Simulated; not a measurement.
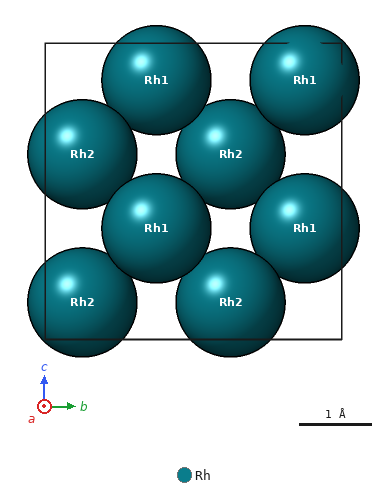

**Figure 1.** The structure as given in the input (spheres-only view of the cell 4 times as large as that of the calculation, set on its symmetry axes, along the a axis; atoms are numbered from 1 in the order of the input). An atom can appear more than once, as a periodic image.

Single-point calculation of Rh

The run: single-point calculation of Rh (Fd-3m, 2 atoms in the cell). Method and program: DFT, PBE, all-electron LAPW.

### Input file
```yaml
crystal:
  lattice:
    - [0.0, 2.0803696384, 2.0803696384]
    - [2.0803696384, 0.0, 2.0803696384]
    - [2.0803696384, 2.0803696384, 0.0]
  Atoms:
    - { symbol: Rh, position: [-0.125, -0.125, -0.125] }
    - { symbol: Rh, position: [0.125, 0.125, 0.125] }
kpoints:
  mp_grid: { grid: [13, 13, 13] }
  band_path:
    path:
      - [0.0, 0.0, 0.0]
      - [0.5, 0.0, 0.5]
      - [0.625, 0.25, 0.625]
      - [0.375, 0.375, 0.75]
      - [0.0, 0.0, 0.0]
      - [0.5, 0.5, 0.5]
      - [0.5, 0.25, 0.75]
      - [0.5, 0.0, 0.5]
    npoints: 8
scf:
  occupations: { method: fermi_dirac, width: 0.05 }
  max_iter: 80
hamiltonian:
  xc: pbe
  pseudopotentials: { kind: all_electron, lapw: { basis_error: 0.001 } }
output:
  forces: true
  stress: true
  eigenvalues: true
  populations: true
```

Hardware: 1 thread of Arm Neoverse V1, 112 GiB of memory available, shared host.

Run as:
```bash
dft run input.yaml --threads 1 --pin off --max-ram 2048MiB --backend cpu --events-out ev --progress --plain --runs-dir out
```

### Output
```
Error: YAML parse error: error: line 6 column 3: unknown field `Atoms`, expected one of checkpoint, saddle_side, structure_sha256, lattice, periodic, space_group, setting, atoms, reduce_to_primitive, conventional_axes, supercell, defects, symmetry, host
 --> <input>:6:3
  |
4 |     - [2.0803696384, 0.0, 2.0803696384]
5 |     - [2.0803696384, 2.0803696384, 0.0]
6 |   Atoms:
  |   ^ unknown field `Atoms`, expected one of checkpoint, saddle_side, structure_sha256, lattice, periodic, space_group, setting, atoms, reduce_to_primitive, conventional_axes, supercell, defects, symmetry, host
7 |     - { symbol: Rh, position: [-0.125, -0.125, -0.125] }
8 |     - { symbol: Rh, position: [0.125, 0.125, 0.125] }
  |
```

### Outcome

| quantity | value |
| --- | --- |
| outcome | refused by the program |
| space group (tolerance 0.01 Å) | Fd-3m (227) |

### What went wrong

A setting was made wrong on purpose: a misspelt key (`crystal.atoms`). The program refused the input: “YAML parse error: error: line 6 column 3: unknown field `Atoms`, expected one of checkpoint, saddle_side, structure_sha256, lattice, periodic, space_group, setting, atoms, reduce_to_primitive, conventional_axes, supercell, defects, symmetry, host --> <input>:6:3 | 4 | - [2.0803696384, 0.0, 2.0803696384] 5 | - …”

Time and hardware: the run behind this (2 atoms in its input) lasted 0.02 s of wall time on one thread of Arm Neoverse V1. The machine was shared with other jobs. The program was a development build.
